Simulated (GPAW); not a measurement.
# Al chain with a Zn atom bridging one bond: current against bias, fitted and tested on a withheld row

System: Al chain with a Zn atom bridging one bond, 14 Al and 1 Zn in the cell. Cell as run: a = 9.000, b = 9.000, c = 33.800 Å, angles 90.0, 90.0, 90.0°, 15 atoms. From the study “Ballistic transport through an Al chain with a Zn atom bridging one bond, from relaxation to T(E)”.

Method: GPAW LCAO, PAW setups; relaxation of the junction within the symmetry of its start, lead ends held; GPAW LCAO, PAW setups; Landauer transmission from Green's functions with principal layers (ASE), zero bias (GPAW 26.7.0). Settings shared by all rows: DZP basis, PBE, grid spacing 0.2 Å, smearing width 0.1 eV, energies (-2, 2, 0.025) eV, broadening 0.0001 eV, 1×1×3 SCF mesh, 12 k-points along the leads, period 9.6 Å, temperature 300 K. The leads kept an estimated spacing and the cell its length, so the junction may be under some tension or compression. The geometry comes from the orbital basis, which tends to overbind, and kept the symmetry of the start, so a structure of lower symmetry may lie lower. The currents use the zero-bias T(E) throughout, which holds only while the bias is small against the distance to the nearest feature.

Current through one cell, from the zero-bias transmission. not self-consistent under bias; the bias window is split evenly.

Results; the value marked ? is withheld:

| bias (V) | current (μA) |
| --- | --- |
| 0.1 | 12.7 |
| 0.2 | 25.3 |
| 0.5 | 61.5 |
| 1 | 103.4 |
| 1.5 | ? |
| 2 | 171.7 |

Choose a law, fit it, and give the withheld current (bias = 1.5 V).

**Law.** With a transmission fixed at zero bias and a window split evenly, the current is odd in the bias: the first term is the conductance and the next ones follow the change of the transmission across the window. In symbols, I = c1 V + c3 V³ + c5 V⁵, with current in μA.

**Fit.** Least squares on 5 rows gives c1 = 129.973, c3 = -31.695 and c5 = 5.166.

| bias (V) | computed | fit | computed − fit |
| --- | --- | --- | --- |
| 0.1 | 12.7 | 12.97 | -0.27 |
| 0.2 | 25.3 | 25.74 | -0.44 |
| 0.5 | 61.5 | 61.19 | 0.31 |
| 1 | 103.4 | 103.44 | -0.04 |
| 2 | 171.7 | 171.70 | 0.00 |

In this fit the linear term is a conductance of 1.68 G₀ (G₀ = 77.48 μS).

**Prediction.** At bias = 1.5 V the law predicts 127.22 μA. The computed value is 136.5 μA, 9.28 above the prediction (7.3 % of it). The row lies between fitted rows, so this is an interpolation. The miss is 34 times the rms residual of the fit, 0.27.

So the prediction fails: the law follows the fitted rows but not this one.

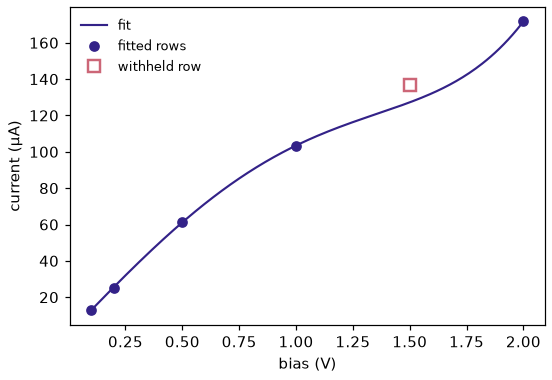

The rows, the fitted law and the withheld row.

Run time: 52 s on 1 thread of Arm Neoverse V2, shared host (GPAW, transmission, PBE, LCAO, Al14Zn, 15 atoms, k-mesh 1×1×3, basis dzp, transverse mesh 1×1).

[Hosts, paths, dates, database ids (printed as entryN), source tags and the programs' standing remarks are cut or masked in the printed files.]
